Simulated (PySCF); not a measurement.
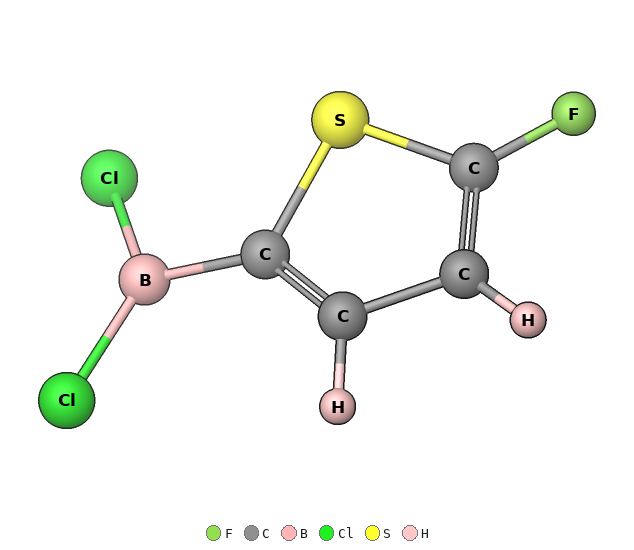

Orthographic view. Depth is shown by fading: the farther an atom, the more it takes the colour of the background. Geometry: a frame of a GFN2-xTB molecular-dynamics simulation, not a minimum.

Write the InChI string.

InChI=1S/C4H2BCl2FS/c6-5(7)3-1-2-4(8)9-3/h1-2H

The PBE0/pcSseg-1 NMR shielding run behind this (11 atoms in its input) took 68 s of wall time on one thread (processor not recorded).
